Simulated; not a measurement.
**BeZn$_{3}$Se$_{4}$: density, localisation and related maps**

```yaml
crystal:
  lattice:
    - [3.81616, 0.00000, 0.00000]
    - [-1.90808, 3.30490, 0.00000]
    - [0.00000, 0.00000, 12.70321]
  atoms:
    - { symbol: Be, position: [0.33333, 0.66667, 0.99971] }
    - { symbol: Zn, position: [0.33333, 0.66667, 0.50196] }
    - { symbol: Zn, position: [0.66667, 0.33333, 0.24320] }
    - { symbol: Zn, position: [0.66667, 0.33333, 0.76146] }
    - { symbol: Se, position: [0.33333, 0.66667, 0.17183] }
    - { symbol: Se, position: [0.33333, 0.66667, 0.69013] }
    - { symbol: Se, position: [0.66667, 0.33333, 0.43122] }
    - { symbol: Se, position: [0.66667, 0.33333, 0.95050] }
```

Space group P3m1; a structure generated by program, which may or may not match a known phase; changed on purpose from its base cell (volume × 0.91, shape and atoms relaxed); computed pressure about 7 GPa in this cell.

Theory: DFT PBE, scalar-relativistic, plane waves, PAW.

In a PAW calculation such maps are meaningful between the atoms, not at the nuclei.

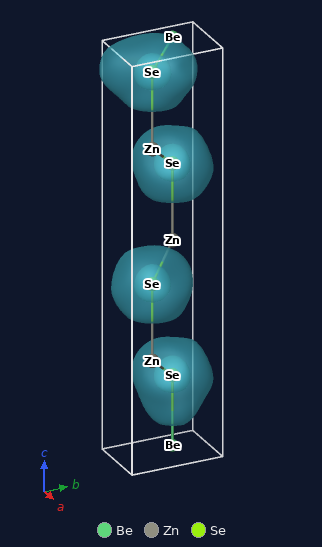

Figure 1. Isosurface of the ELF at 0.65 (cyan), seen slightly off an axis. Only the valence region is drawn (cores and ρ < 0.01 e/Å³ removed). Sticks mark near contacts.

### Where are the electrons localised?

The ELF exceeds this value in four regions wrapped around Se (the valence shell of each), counted in one cell of 8 atoms. Regions shared between cells count once.


Be–Se (2.19 Å): the ELF peaks at about 0.90 between the atoms (a shared but strongly polarised pair). Zn–Se (2.38 Å): the ELF is about 0.60 at the midpoint.

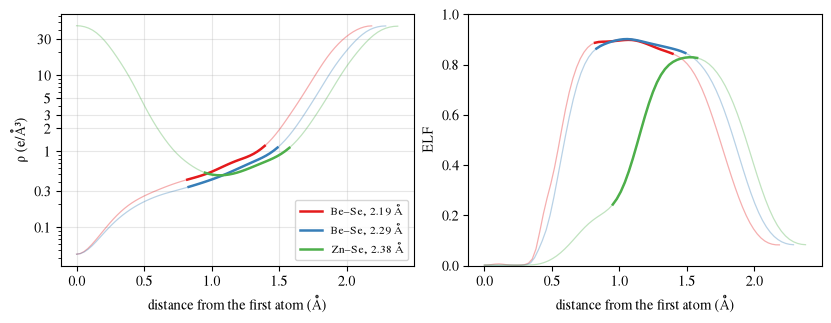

Figure 2. Valence electron density and ELF along straight lines between neighbouring atoms. Thin, pale parts lie inside the atomic spheres.

### Compare the contacts.

Be–Se (2.19 Å): the density is about 0.64 e/Å³ at the midpoint; the ELF peaks at about 0.90 between the atoms (a polar covalent bond).
Be–Se (2.29 Å): ρ is about 0.54 e/Å³ halfway; the ELF peaks at about 0.90 between the atoms (a shared but strongly polarised pair).
Zn–Se (2.38 Å): ρ at the midpoint is about 0.52 e/Å³; the ELF is about 0.60 at the midpoint.

### Does the calculation give a band gap?

It is gapped, with a Kohn–Sham gap of 1.9 eV on the k-point mesh, an upper bound to the gap of this method.

The PBE fixed-volume relaxation behind this (8 atoms in its input) took 25 s of wall time on 4 threads of Intel Xeon 6975P-C (Granite Rapids), with a peak memory of 0.71 GiB. Command: `dft run input.yaml --threads 4 --pin off --max-ram 8192MiB --backend cpu --events-out ev --progress --plain --runs-dir out`. The host was shared, and the program was a development build.
